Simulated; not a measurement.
# doublet [CF3]2+: levels of theory compared

Aim: a comparison of 6 runs (U-revPBE/STO-3G, UHSE06/STO-3G, USVWN5/STO-3G, RPA@PBE/STO-3G, UBCCD(T)/STO-3G, UCCSDT/STO-3G) of doublet [CF3]2+. 

The calculation is run with an electronic-structure code.

5 further runs of the same task are left out: 5 that didn't finish.

## (1) The structure to begin with

The species is [CF3]2+ (4 atoms), meant as a doublet with charge +2. As SMILES of the parent species, `F[C+](F)F`. The coordinates come from a PBE0-D4/def2-TZVP relaxation. That shape belongs to the parent species and isn't relaxed for this state.

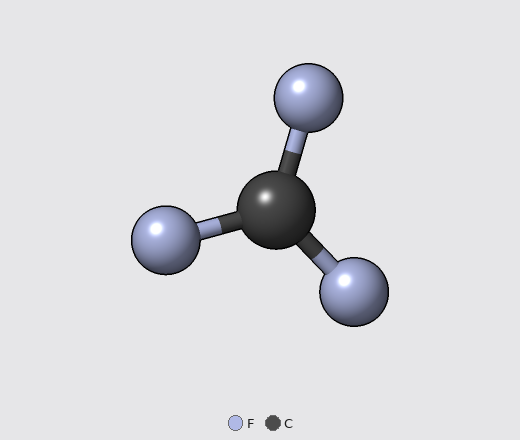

The structure, seen from a chosen angle (fluorine light blue, carbon dark grey).

## (2) The energy at U-revPBE/STO-3G (run 1)

File run.yaml:

```yaml
crystal:
  periodic: [false, false, false]
  atoms:
    - symbol: F
      position_ang: [0.698600, -0.114600, 1.005400]
    - symbol: C
      position_ang: [0.000000, 0.000000, -0.000000]
    - symbol: F
      position_ang: [-0.609500, -0.973400, -0.439400]
    - symbol: F
      position_ang: [-0.089000, 1.088000, -0.566000]
basis:
  gaussian:
    orbitals: STO-3G
total_charge: 2
magnetization:
  spin_polarized: true
  initial_magnetization: 1
hamiltonian:
  xc: {name: revPBE}
accuracy: high
```

Command:

```
$ dft run run.yaml --threads 1 --pin off --max-ram 2610MiB --events-out events.jsonl --progress --plain --runs-dir runs
```

What it wrote:

```text
Warning: RAYON_NUM_THREADS=1 ignored (pool sized by the plan → 1); use --threads N
Functional definition: revPBE
  name "revPBE"
  parameter kappa = 1.245
  parameter beta = 0.06672455060314922
  exchange = pbe_x(kappa = kappa, mu = beta*pi^2/3)
  correlation = pbe_c(beta = beta)
369 factors; integrals over basis functions are off by at most 3.3e-8 eV
mean field evaluation 1: about -9021.6747 eV, gradient 1.8e1 eV
mean field evaluation 2: about -9019.5505 eV, gradient 2.8e1 eV
mean field evaluation 4: about -9023.4555 eV, gradient 5.9e0 eV
mean field evaluation 8: about -9023.6126 eV, gradient 1.3e-1 eV
mean field evaluation 16: about -9023.6127 eV, gradient 6.7e-7 eV
mean field evaluation 32: about -9023.2508 eV, gradient 2.2e0 eV
mean field -9023.61267918 eV, -331.6116495354 hartree, gradient 6.2e-8 eV, S^2 0.751130; 6 other end points of the search recorded, 0 dependent functions left out
reference -9023.61268017 eV, -331.6116495718 hartree; 16, 15 occupied and 4, 5 virtual orbitals, 369 factors
Total energy: -9023.61268017 eV, -331.6116495718 hartree
```

Run time: 2.9 s. Hardware: 1 thread of Arm Neoverse V2, shared host; peak memory 0.12 GiB.

## (3) The energy at UHSE06/STO-3G (run 2)

File job.yaml:

```yaml
crystal:
  periodic: [false, false, false]
  atoms:
    - {symbol: F, position_ang: [0.698600, -0.114600, 1.005400]}
    - {symbol: C, position_ang: [0.000000, 0.000000, -0.000000]}
    - {symbol: F, position_ang: [-0.609500, -0.973400, -0.439400]}
    - {symbol: F, position_ang: [-0.089000, 1.088000, -0.566000]}
basis:
  gaussian:
    orbitals: STO-3G
total_charge: 2
magnetization:
  spin_polarized: true
  initial_magnetization: 1
hamiltonian:
  xc: hse06
accuracy: high
```

Command:

```
$ dft run job.yaml --threads 1 --pin off --max-ram 2610MiB --events-out events.jsonl --progress --plain --runs-dir runs
```

What it wrote:

```text
Warning: RAYON_NUM_THREADS=1 ignored (pool sized by the plan → 1); use --threads N
Functional definition: HSE06
  name "HSE06"
  parameter a = 0.25
  parameter omega = 0.11/bohr
  exchange = pbe_x - a*pbe_x_sr(omega) + a*exact_x_sr(omega)
  correlation = pbe_c
369 factors; integrals over basis functions are off by at most 3.3e-8 eV
42 factors; integrals over basis functions are off by at most 3.4e-10 eV
mean field evaluation 1: about -9014.2482 eV, gradient 2.1e1 eV
mean field evaluation 2: about -9013.7561 eV, gradient 2.4e1 eV
mean field evaluation 4: about -9016.8068 eV, gradient 9.7e-1 eV
mean field evaluation 8: about -9016.8203 eV, gradient 8.0e-2 eV
mean field evaluation 16: about -9016.8203 eV, gradient 1.7e-4 eV
mean field evaluation 32: about -9016.5708 eV, gradient 6.5e0 eV
mean field -9016.82034718 eV, -331.3620359386 hartree, gradient 5.3e-8 eV, S^2 0.753163; 4 other end points of the search recorded, 0 dependent functions left out
reference -9016.82034798 eV, -331.3620359678 hartree; 16, 15 occupied and 4, 5 virtual orbitals, 369 factors
Total energy: -9016.82034798 eV, -331.3620359678 hartree
```

Run time: 2.6 s. Hardware: 1 thread of Arm Neoverse V2, shared host; peak memory 0.12 GiB.

Runs 3 to 5 aren't shown in full; the table further down has their settings and results.

## (4) A single-point energy at UCCSDT/STO-3G (run 6)

File job.yaml:

```yaml
crystal:
  periodic: [false, false, false]
  atoms:
    - symbol: F
      position_ang: [0.698600, -0.114600, 1.005400]
    - symbol: C
      position_ang: [0.000000, 0.000000, -0.000000]
    - symbol: F
      position_ang: [-0.609500, -0.973400, -0.439400]
    - symbol: F
      position_ang: [-0.089000, 1.088000, -0.566000]
basis:
  gaussian: {orbitals: STO-3G}
total_charge: 2
magnetization: {spin_polarized: true, initial_magnetization: 1}
correlation: {method: ccsdt, frozen_orbitals: {C: 1, F: 1}}
accuracy: high
scf: {omitted_lower_state_checks: [cluster_reference, increment]}
```

Command:

```
$ dft run job.yaml --threads 1 --pin off --max-ram 2610MiB --events-out events.jsonl --progress --plain --runs-dir runs
```

What it wrote:

```text
Warning: RAYON_NUM_THREADS=1 ignored (pool sized by the plan → 1); use --threads N
[... 15 lines left out ...]
4 core orbitals not correlated: weight in the atoms' cores, before any rotation towards them, 1.000 or more for the frozen orbitals, at most 0.000 for the correlated occupied ones
[... 88 lines left out ...]
Total energy: -8994.78808825 eV, -330.5523653570 hartree
Checks for a lower state left out: cluster_reference, increment
```

Wall time 3.9 s (1 thread of Arm Neoverse V2, shared host).

## (5) The series

```
run            level  frozen core orbitals  energy (Eh)   ⟨S²⟩  wall time
  1  U-revPBE/STO-3G                     –  -331.611650  0.751      2.9 s
  2    UHSE06/STO-3G                     –  -331.362036  0.753      2.6 s
  3    USVWN5/STO-3G                     –  -329.417953  0.751      1.6 s
  4   RPA@PBE/STO-3G                     4  -330.689709  0.751      3.9 s
  5  UBCCD(T)/STO-3G                     4  -330.549722  1.054        1 s
  6    UCCSDT/STO-3G                     4  -330.552365  1.054      3.9 s
```

## (6) Outcome

| quantity | value |
| --- | --- |
| run 6: total energy | -330.55237 Eh |
| run 6: correlation energy (4 core orbitals frozen) | -190.7 mEh |
| run 6: ⟨S²⟩ of the reference determinant | 1.054 |
| run 6: T1 diagnostic | 0.038 |

In words: Totals of different functionals can't be ranked against each other. In runs 1, 2, 3, 4, 5, 6 the basis is minimal, so the values are rough. Spin contamination of the reference: run 5 ⟨S²⟩ = 1.05, run 6 ⟨S²⟩ = 1.05. All runs together took 16 s, the longest 3.9 s.
